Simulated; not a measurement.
# BaSiNi in the AlB2 type: electron–phonon coupling and resistivity

How good a conductor is BaSiNi in the AlB2 type when only phonons scatter, and how much computing does the answer need?

Program: an electronic-structure code. Level of theory: DFT PBE, scalar-relativistic, plane waves, PAW; PAW set soft_1. Results are calculated unless marked as measured.

The structure was built from a prototype and need not be the compound's stable phase.

### Step 1. The structure

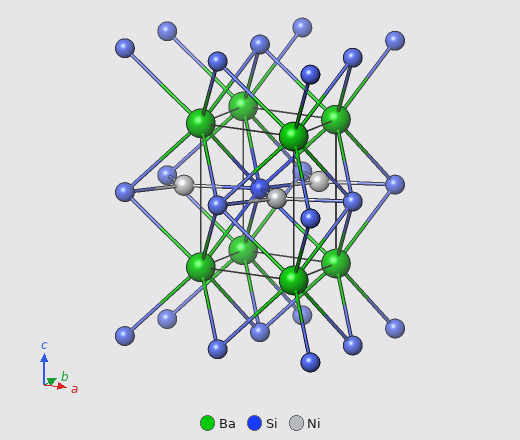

The cell as given, slightly off an axis (barium green, silicon blue, nickel light grey). Some periodic images of atoms are drawn too.

Structure file:

```cif
data_structure
_symmetry_space_group_name_H-M 'P 1'
_symmetry_Int_Tables_number 1
_cell_length_a 4.6958
_cell_length_b 4.6958
_cell_length_c 4.9306
_cell_angle_alpha 90.000
_cell_angle_beta 90.000
_cell_angle_gamma 120.000
_cell_volume 94.16
loop_
_atom_site_label
_atom_site_type_symbol
_atom_site_fract_x
_atom_site_fract_y
_atom_site_fract_z
_atom_site_occupancy
Ba1 Ba 0.00000 0.00000 0.00000 1
Si2 Si 0.33333 0.66667 0.50000 1
Ni3 Ni 0.66667 0.33333 0.50000 1
```

### Step 2. Quick single point

One cheap point first: pressure, gap and cost.

File input.yaml:

```yaml
crystal:
  lattice:
    - [4.69581, 0.0, 0.0]
    - [-2.3479, 4.06669, 0.0]
    - [0.0, 0.0, 4.9306]
  atoms:
    - { symbol: Ba, position: [0.0, 0.0, 0.0] }
    - { symbol: Si, position: [0.33333333, 0.66666667, 0.5] }
    - { symbol: Ni, position: [0.66666667, 0.33333333, 0.5] }
kpoints:
  mp_grid: { grid: [6, 6, 4] }
hamiltonian:
  xc: pbe
  pseudopotentials: { kind: paw, paw: { folder: soft_1 } }
scf:
  occupations: { method: gaussian, width: 0.1 }
output:
  forces: true
  stress: true
  eigenvalues: true
```

Run with:

```
> dft run input.yaml --threads 4 --pin off --max-ram 12288MiB --backend cpu --events-out ev --progress --plain --runs-dir out
```

Numbers of over 12 decimals in the logs are rounded to 6 here.

Log:

```text
[the first part of the log is left out]
E sigma→0 (E₀):  -12425.149349 eV
Entropy (-TS):   -0.025041 eV (-8.347 meV/atom)
Fermi energy:    6.605108 eV
--- Per-component energies (eV) ---
  E_band       = -534.350108
  E_kinetic    = 530.133089
  E_local      = -5241.501569  (includes V_loc(G=0)·N_el)
  E_nonlocal   = 0.742139
  E_hartree    = 2570.260208
  E_xc         = -361.280209
  E_vxc        = -313.017432  (∫ρ·V_xc dr)
  E_paw        = -7367.935376  (= ΣΔE_a)
  E_vpaw       = -651.244233  (= ΣTr[D̂ρ^β])
  E_aug_tail   = 0.000941  (compensation charges beyond the density's cutoff)
  E_ewald      = -2555.556052
  E_smearing   = -0.025041  (= −TS)
  E_closure    = -0.000000  (closes the sum)
  Σ components = -12425.161870   (vs F -12425.161870, Δ=0.00e0)
--- Forces (eV/Å), atoms counted from 1 ---
  atom   1  Ba    -0.00000000    -0.00000000     0.00000000
  atom   2  Si     0.00000000     0.00000000    -0.00000000
  atom   3  Ni     0.00000000     0.00000000    -0.00000000
  max |Σ_I F_I| component: 1.60e-16 eV/Å
--- Stress (GPa, compression-positive) ---
      -10.715902      -0.000000       0.000000
       -0.000000     -10.715902       0.000000
        0.000000       0.000000      -4.934254
  P = ⅓ Tr σ = -8.7887 GPa (-87.887 kbar)
--- Band table (eV; the first three rows and the last of 21) ---
  k-point 0: bands = ["-95.7523", "-56.2293", "-56.2293", "-56.0410", "-21.2502", "-6.3696", "-6.3593", "-6.3593", "-0.8026", "4.8773", "4.8773", "5.3477", "5.7115", "5.7115", "6.6380", "7.4209", "7.4209", "7.8617", "8.0208", "10.6389"]
  k-point 1: bands = ["-95.7523", "-56.2293", "-56.2293", "-56.0410", "-21.2480", "-6.4591", "-6.3535", "-6.3535", "-0.5172", "4.8582", "4.8582", "4.9250", "5.6858", "5.6858", "5.9153", "7.6788", "7.6788", "8.3835", "9.0286", "9.4626"]
  k-point 2: bands = ["-95.7523", "-56.2293", "-56.2293", "-56.0410", "-21.2458", "-6.5441", "-6.3478", "-6.3478", "-0.1967", "4.2693", "4.8418", "4.8418", "5.6514", "5.6514", "5.8453", "8.0677", "8.0677", "9.0031", "9.2759", "9.2759"]
  k-point 20: bands = ["-95.7523", "-56.2293", "-56.2293", "-56.0411", "-21.2295", "-6.5225", "-6.5114", "-6.4362", "0.1295", "3.6236", "5.1772", "5.4590", "5.6029", "5.7266", "5.7871", "5.8139", "6.5108", "7.7336", "10.7439", "10.7795"]
```

Elapsed: 1.7 s, on 4 threads of Arm Neoverse V1, shared host; peak memory 0.35 GiB.

This run has no spin polarisation, although Ni can carry a moment.

Numbers from this step:

```yaml
pressure: -8.789 GPa
volume_per_atom: 31.39 Å³/atom
metallic_on_mesh: yes
gap_on_the_k_mesh: 0 eV
```

The start is at -8.8 GPa on this mesh and has no gap.

### Step 3. Rough relaxation

The start is far from rest, so a relaxation with loose thresholds does the first part.

input.yaml: that of step 2 with these lines changed.

```diff
@@ -20 +20,6 @@
   eigenvalues: true
+relax:
+  adjacent_minimum: "off"
+  f_tol: 0.05
+  max_steps: 80
+  cell: { stress_tol: 0.5 }
```

Log:

```text
[...]
Crystal: 3 atoms, lattice volume = 94.157 Å³
Basis set: ecut = 420 eV, 1847 PW (Γ), exchange–correlation on 64×64×72 points (8 copies of the dense FFT grid, shifted against one another)
Bands: 20, of which v1, the nominal top of the filled ones, is band 16 counted from 1 (15 counted from 0)
Symmetry: 12 space group operations
[...]
k-points: 21 of 144 (time reversal used)
[...]
SCF iter   1: F=—  HF=-12425.624569 eV  |F-HF|=—  |Δ(HF+E_count)|=         —  Δρ=8.89e-2  dr2=6.60e0  ethr=3.10e-3  ⟨swp⟩=7.8  Hψ=2444  notcnv=0
[...]
SCF iter  10: F=-12425.161870 eV  HF=-12425.161870 eV  |F-HF|=1.52e-8  |Δ(HF+E_count)|=   3.77e-8  Δρ=5.85e-6  dr2=4.12e-8  ethr=3.13e-10  ⟨swp⟩=6.1  Hψ=1964  notcnv=0
SCF 1 converged in 10 iterations: F = -12425.161870 eV  dr2 = 4.12e-8
[...]
relax step   1: F+E_penalty+E_count = -12425.16186995 eV  Δ(F+E_penalty+E_count) = +0.000e0 eV  max|allowed force component| = 7.093e-17 eV/Å  Δτ_max = 0.0000 Å  P = -8.789 GPa  Ω = 94.157 Å³  (10 SCF iters, dr2 threshold 1.00e-7 eV, accepted)
Crystal: 3 atoms, lattice volume = 83.561 Å³
Basis set: ecut = 420 eV, 1619 PW (Γ), exchange–correlation on 64×64×72 points (8 copies of the dense FFT grid, shifted against one another)
[...]
iter 1 solved again at ethr=1.98e-3 eV; its pass at ethr=3.10e-3 eV (dr2=6.33e-1 eV) is discarded
[...]
SCF iter   8: F=-12425.759805 eV  HF=-12425.759805 eV  |F-HF|=1.81e-8  |Δ(HF+E_count)|=   2.38e-8  Δρ=4.96e-6  dr2=5.55e-8  ethr=9.37e-10  ⟨swp⟩=4.2  Hψ=1774  notcnv=0
SCF 2 converged in 8 iterations: F = -12425.759805 eV  dr2 = 5.55e-8
relax step   2: F+E_penalty+E_count = -12425.75980452 eV  Δ(F+E_penalty+E_count) = -5.979e-1 eV  max|allowed force component| = 1.326e-16 eV/Å  Δτ_max = 0.0000 Å  P = -6.650 GPa  Ω = 83.561 Å³  energy of the carried Pulay correction = +1.114e-3 eV  (8 SCF iters, dr2 threshold 3.00e-7 eV, accepted)
Crystal: 3 atoms, lattice volume = 75.193 Å³
Basis set: ecut = 420 eV, 1463 PW (Γ), exchange–correlation on 64×64×72 points (8 copies of the dense FFT grid, shifted against one another)
[...]
SCF iter   7: F=-12426.137281 eV  HF=-12426.137281 eV  |F-HF|=8.37e-8  |Δ(HF+E_count)|=   1.33e-7  Δρ=1.27e-5  dr2=1.05e-7  ethr=9.37e-10  ⟨swp⟩=7.5  Hψ=2527  notcnv=0
SCF 3 converged in 7 iterations: F = -12426.137281 eV  dr2 = 1.05e-7
relax step   3: F+E_penalty+E_count = -12426.13728086 eV  Δ(F+E_penalty+E_count) = -3.775e-1 eV  max|allowed force component| = 1.434e-16 eV/Å  Δτ_max = 0.0000 Å  P = -2.955 GPa  Ω = 75.193 Å³  energy of the carried Pulay correction = +2.104e-3 eV  (7 SCF iters, dr2 threshold 3.00e-7 eV, accepted)
[...]
relax step   4: F+E_penalty+E_count = -12426.26953505 eV  Δ(F+E_penalty+E_count) = -1.323e-1 eV  max|allowed force component| = 3.084e-17 eV/Å  Δτ_max = 0.0000 Å  P = +1.703 GPa  Ω = 69.574 Å³  energy of the carried Pulay correction = +2.851e-3 eV  (8 SCF iters, dr2 threshold 3.00e-7 eV, accepted)
[...]
relax step   5: F+E_penalty+E_count = -12426.27866994 eV  Δ(F+E_penalty+E_count) = -9.135e-3 eV  max|allowed force component| = 7.710e-17 eV/Å  Δτ_max = 0.0000 Å  P = -0.381 GPa  Ω = 72.068 Å³  energy of the carried Pulay correction = +2.543e-3 eV  (7 SCF iters, dr2 threshold 3.00e-7 eV, accepted)
[...]
relax step   6: F+E_penalty+E_count = -12426.27966495 eV  Δ(F+E_penalty+E_count) = -9.950e-4 eV  max|allowed force component| = 1.110e-16 eV/Å  Δτ_max = 0.0000 Å  P = -0.033 GPa  Ω = 71.579 Å³  energy of the carried Pulay correction = +2.600e-3 eV  (6 SCF iters, dr2 threshold 3.00e-7 eV, accepted)
Basis set: ecut = 420 eV, 1397 PW (Γ), exchange–correlation on 54×54×72 points (8 copies of the dense FFT grid, shifted against one another)
[...]
SCF iter   6: F=-12426.276994 eV  HF=-12426.276994 eV  |F-HF|=3.57e-10  |Δ(HF+E_count)|=   2.68e-9  Δρ=8.00e-7  dr2=3.13e-10  ethr=9.37e-12  ⟨swp⟩=3.1  Hψ=1495  notcnv=0
SCF 7 converged in 6 iterations: F = -12426.276994 eV  dr2 = 3.13e-10
relax step   7: F+E_penalty+E_count = -12426.27699358 eV  Δ(F+E_penalty+E_count) = +2.671e-3 eV  max|allowed force component| = 1.581e-16 eV/Å  Δτ_max = 0.0000 Å  P = -0.037 GPa  Ω = 71.579 Å³  stress off target by 6.19e-2 GPa  SCF on the basis re-selected at this cell (its energy is not comparable with the rows above)  (6 SCF iters)
basis re-selected at this cell: Δ(F+E_penalty+E_count) = +2.671e-3 eV, ΔP = -0.004 GPa vs the last step (what re-selecting the basis moved, of the pressure what is left beyond the Pulay correction that the steps carried, after the strain that the cell walked since its last selection, with what the two solves' SCF thresholds leave and, on support functions, any second-order correction that the steps lacked; it is no measure of the basis error at this ecutwfc). The dense FFT grid was sized anew with the basis: this SCF ran on 27×27×36 points, the steps before it on 32×32×36, so part of this shift can come from that change (see relax.cell in the input reference). [rest of the remark cut]
SCF converged after 6 iterations
Free energy (F): -12426.276994 eV
[...]
Internal energy: -12426.264194 eV  (E = F + TS)
E sigma→0 (E₀):  -12426.270594 eV
Entropy (-TS):   -0.012799 eV (-4.266 meV/atom)
Fermi energy:    9.770503 eV
[...]
--- Stress (GPa, compression-positive) ---
       -0.061929      -0.000000       0.000000
       -0.000000      -0.061929       0.000000
       -0.000000       0.000000       0.014314
  P = ⅓ Tr σ = -0.0365 GPa (-0.365 kbar)
--- Band table (eV; the first three rows and the last of 21) ---
  k-point 0: bands = [... 12 lower, 8.2801, 8.2801, 9.2125, 10.3649, 11.2820, 11.2820, 13.3189, 14.4939]
  k-point 1: bands = [... 12 lower, 8.2634, 8.2634, 8.5463, 11.1962, 11.5806, 11.5806, 13.4585, 13.4585]
  k-point 2: bands = [... 12 lower, 8.2425, 8.2425, 8.4150, 11.8838, 12.2943, 12.2943, 12.6156, 12.6156]
  k-point 20: bands = [... 12 lower, 8.0719, 8.2831, 8.2943, 8.4771, 9.9860, 11.0179, 14.3382, 14.5593]
--- Relaxed structure (6 steps of the walk, 6 accepted, 1 SCFs on fresh bases) ---
  F+E_penalty+E_count = -12426.27699358 eV   max|allowed force component| = 1.581e-16 eV/Å   (the final SCF, on the basis selected at the relaxed cell)
  cell:  # Å, volume = 71.5788 Å³
    - [4.036186, -2.4812475450867523e-6, 9.686497530982822e-18]
    - [-2.018091, 3.495441, -4.843243608501229e-18]
    - [1.0170822315691642e-17, 0, 5.073541]
  atoms:
    - { symbol: Ba, position: [0, 0, 0] }
    - { symbol: Si, position: [0.333333, 0.666667, 0.5] }
    - { symbol: Ni, position: [0.666667, 0.333333, 0.5] }
```

Elapsed: 12 s, on 4 threads; peak memory 0.45 GiB; 44 s of CPU time.

The steps of the relaxation:

| step | energy less that of the first step (eV) | largest force component (eV/Å) | pressure (GPa) | volume (Å³) |
| --- | --- | --- | --- | --- |
| 1 | 0.0000 | 0.0000 | -8.79 | 94.16 |
| 2 | -0.5979 | 0.0000 | -6.65 | 83.56 |
| 3 | -0.9754 | 0.0000 | -2.95 | 75.19 |
| 4 | -1.1077 | 0.0000 | 1.70 | 69.57 |
| 5 | -1.1168 | 0.0000 | -0.38 | 72.07 |
| 6 | -1.1178 | 0.0000 | -0.03 | 71.58 |
| 7* | -1.1151 | 0.0000 | -0.04 | 71.58 |

Relaxation steps marked * repeat the geometry before them on a plane-wave basis chosen anew for their cell, so energy and pressure can jump there.

The run keeps the 12 symmetry operations that it works with, so distortions that break them were not tested.

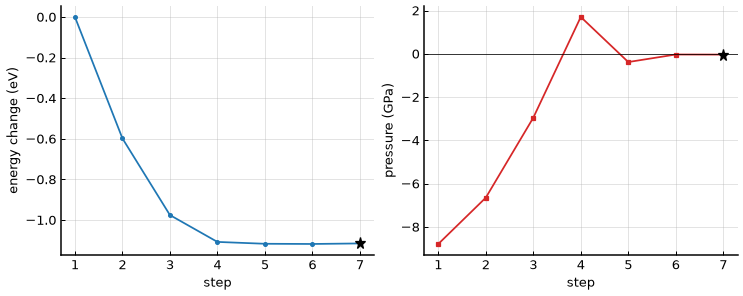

Energy and pressure along the relaxation. Stars mark steps on a basis chosen anew.

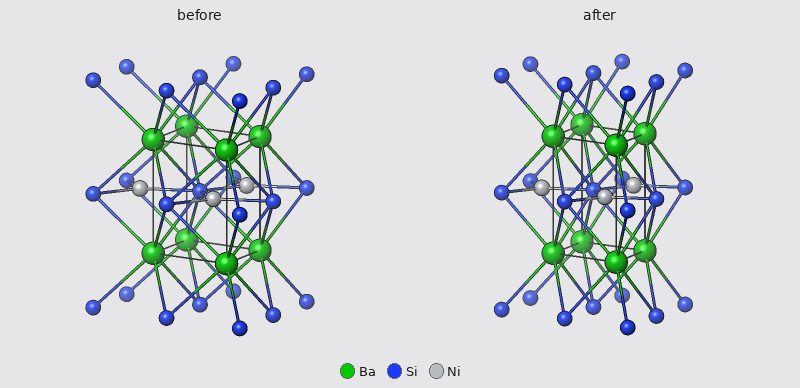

Before and after, at one scale.

| cell as run | before | after | change |
| --- | --- | --- | --- |
| a (Å) | 4.696 | 4.036 | -14.0 % |
| b (Å) | 4.696 | 4.036 | -14.0 % |
| c (Å) | 4.931 | 5.074 | +2.9 % |
| volume (Å³/atom) | 31.39 | 23.86 | -24.0 % |

The relaxed structure:

```cif
data_structure
_symmetry_space_group_name_H-M 'P 1'
_symmetry_Int_Tables_number 1
_cell_length_a 4.0362
_cell_length_b 4.0362
_cell_length_c 5.0735
_cell_angle_alpha 90.000
_cell_angle_beta 90.000
_cell_angle_gamma 120.000
_cell_volume 71.58
loop_
_atom_site_label
_atom_site_type_symbol
_atom_site_fract_x
_atom_site_fract_y
_atom_site_fract_z
_atom_site_occupancy
Ba1 Ba 0.00000 0.00000 0.00000 1
Si2 Si 0.33333 0.66667 0.50000 1
Ni3 Ni 0.66667 0.33333 0.50000 1
```

This step gave:

| Property | Result |
| --- | --- |
| pressure | -0.03651 GPa |
| volume per atom | 23.86 Å³/atom |

The largest force is now zero by symmetry and the largest stress component 0.062 GPa.

### Step 4. Relaxation

The structure is brought to rest under this functional.

input.yaml, the sections that differ from step 3:

```yaml
crystal:
  lattice:
    - [4.0361862048, -2.4812e-06, 0.0]
    - [-2.0180909536, 3.4954410283, 0.0]
    - [0.0, 0.0, 5.0735407842]
  atoms:
    - { symbol: Ba, position: [0.0, 0.0, 0.0] }
    - { symbol: Si, position: [0.3333333333, 0.6666666667, 0.5] }
    - { symbol: Ni, position: [0.6666666667, 0.3333333333, 0.5] }
kpoints:
  mp_grid: { grid: [9, 9, 6] }
relax:
  adjacent_minimum: "off"
  f_tol: 0.005
  max_steps: 80
  cell: { stress_tol: 0.05 }
# hamiltonian, scf, output: as in step 3
```

Log:

```text
[the first part of the log is left out]
  E_vxc        = -320.678562  (∫ρ·V_xc dr)
  E_paw        = -7365.848848  (= ΣΔE_a)
  E_vpaw       = -647.055523  (= ΣTr[D̂ρ^β])
  E_aug_tail   = 0.000928  (compensation charges beyond the density's cutoff)
  E_ewald      = -2763.689861
  E_smearing   = -0.018391  (= −TS)
  E_closure    = 0.000000  (closes the sum)
  Σ components = -12426.236764   (vs F -12426.236764, Δ=0.00e0)
[...]
--- Stress (GPa, compression-positive) ---
       -0.034872       0.000000       0.000000
        0.000000      -0.034872       0.000000
        0.000000       0.000000      -0.021623
  P = ⅓ Tr σ = -0.0305 GPa (-0.305 kbar)
--- Band table (eV; the first three rows and the last of 48) ---
[...]
--- Relaxed structure (3 steps of the walk, 3 accepted, 1 SCFs on fresh bases) ---
[...]
cell:  # Å, volume = 71.6597 Å³
    - [4.046909, -2.48780177527673e-6, 0.0]
    - [-2.023452, 3.504727, 0.0]
    - [0.0, 0.0, 5.052401]
  atoms:
    - { symbol: Ba, position: [0, 0, 0.0] }
    - { symbol: Si, position: [0.333333, 0.666667, 0.5] }
    - { symbol: Ni, position: [0.666667, 0.333333, 0.5] }
```

Run time: 9.9 s. Hardware: 4 threads; peak memory 0.47 GiB.

Step by step:

| step | energy less that of the first step (eV) | largest force component (eV/Å) | pressure (GPa) | volume (Å³) |
| --- | --- | --- | --- | --- |
| 1 | 0.0000 | 0.0000 | 0.07 | 71.58 |
| 2 | -0.0004 | 0.0000 | 0.12 | 71.50 |
| 3 | -0.0005 | 0.0000 | -0.03 | 71.66 |
| 4 | -0.0005 | 0.0000 | -0.03 | 71.66 |

The log counts 1 steps on a newly chosen plane-wave basis, not all of them marked here; energy and pressure can jump at such steps.

| conventional cell, symmetrised | before | after | change |
| --- | --- | --- | --- |
| a (Å) | 4.036 | 4.047 | +0.3 % |
| b (Å) | 4.036 | 4.047 | +0.3 % |
| c (Å) | 5.074 | 5.052 | -0.4 % |
| volume (Å³/atom) | 23.86 | 23.89 | +0.1 % |

The relaxed structure:

```
Ba Si Ni
1.0
     4.04691    0.00000    0.00000
    -2.02345    3.50473    0.00000
     0.00000    0.00000    5.05240
Ba Si Ni
1 1 1
Direct
  0.00000 0.00000 0.00000
  0.33333 0.66667 0.50000
  0.66667 0.33333 0.50000
```

This step gave:

```
pressure        : -0.03046 GPa
volume per atom : 23.89 Å³/atom
```

The largest force is now zero by symmetry and the largest stress component 0.035 GPa.

### Step 5. Tight relaxation

No force is left; the cell is relaxed once more with another smearing and tight thresholds.

input.yaml, the sections that differ from step 4:

```yaml
crystal:
  lattice:
    - [4.0469086289, -2.4878e-06, 0.0]
    - [-2.0234521599, 3.5047269233, 0.0]
    - [0.0, 0.0, 5.0524009677]
  atoms:
    - { symbol: Ba, position: [0.0, 0.0, 0.0] }
    - { symbol: Si, position: [0.3333333333, 0.6666666667, 0.5] }
    - { symbol: Ni, position: [0.6666666667, 0.3333333333, 0.5] }
scf:
  occupations: { method: methfessel_paxton, width: 0.2 }
relax:
  adjacent_minimum: "off"
  f_tol: 0.001
  max_steps: 60
  cell: { stress_tol: 0.01 }
# kpoints, hamiltonian, output: as in step 4
```

Log:

```text
[the first part of the log is left out]
  E_vxc        = -320.708241  (∫ρ·V_xc dr)
  E_paw        = -7365.845312  (= ΣΔE_a)
  E_vpaw       = -647.047985  (= ΣTr[D̂ρ^β])
  E_aug_tail   = 0.000910  (compensation charges beyond the density's cutoff)
  E_ewald      = -2763.862125
  E_smearing   = -0.004348  (= −TS)
  E_closure    = 0.000000  (closes the sum)
  Σ components = -12426.230658   (vs F -12426.230658, Δ=0.00e0)
[...]
--- Stress (GPa, compression-positive) ---
       -0.000722      -0.000000      -0.000000
       -0.000000      -0.000722       0.000000
       -0.000000       0.000000      -0.002612
  P = ⅓ Tr σ = -0.0014 GPa (-0.014 kbar)
--- Band table (eV; the first three rows and the last of 48) ---
[...]
--- Relaxed structure (4 steps of the walk, 4 accepted, 1 SCFs on fresh bases) ---
[...]
cell:  # Å, volume = 71.6055 Å³
    - [4.043209, -2.4855559426598425e-6, 0.0]
    - [-2.021603, 3.501523, 0.0]
    - [0.0, 0.0, 5.057818]
  atoms:
    - { symbol: Ba, position: [0, 0, 0.0] }
    - { symbol: Si, position: [0.333333, 0.666667, 0.5] }
    - { symbol: Ni, position: [0.666667, 0.333333, 0.5] }
```

Elapsed: 12 s, on 4 threads; peak memory 0.47 GiB.

Step by step:

| step | energy less that of the first step (eV) | largest force component (eV/Å) | pressure (GPa) | volume (Å³) |
| --- | --- | --- | --- | --- |
| 1 | 0.0000 | 0.0000 | -0.06 | 71.66 |
| 2 | 0.0000 | 0.0000 | -0.04 | 71.65 |
| 3 | -0.0001 | 0.0000 | 0.01 | 71.59 |
| 4 | -0.0001 | 0.0000 | 0.00 | 71.61 |
| 5 | -0.0001 | 0.0000 | 0.00 | 71.61 |

The log counts 1 steps on a newly chosen plane-wave basis, not all of them marked here; energy and pressure can jump at such steps.

| conventional cell, symmetrised | before | after | change |
| --- | --- | --- | --- |
| a (Å) | 4.047 | 4.043 | -0.1 % |
| b (Å) | 4.047 | 4.043 | -0.1 % |
| c (Å) | 5.052 | 5.058 | +0.1 % |
| volume (Å³/atom) | 23.89 | 23.87 | -0.1 % |

Final coordinates:

```xyz
3
Lattice="4.0432 0.0000 0.0000 -2.0216 3.5015 0.0000 0.0000 0.0000 5.0578" Properties=species:S:1:pos:R:3 pbc="T T T"
Ba    0.0000    0.0000    0.0000
Si    0.0000    2.3343    2.5289
Ni    2.0216    1.1672    2.5289
```

Numbers from this step:

```yaml
pressure: -0.001352 GPa
volume_per_atom: 23.87 Å³/atom
```

The largest force is now zero by symmetry and the largest stress component 0.0026 GPa, small enough for phonons.

(Part 1 of 3 ends here.)

[Logs are printed without paths, hosts, clocks, repeated set-up lines and the standing remarks that a program may print on its own settings, such as how far it seeks lower states.]

[Hosts, paths, dates, database ids (printed as entryN), source tags and the programs' standing remarks are cut or masked in the printed files.]
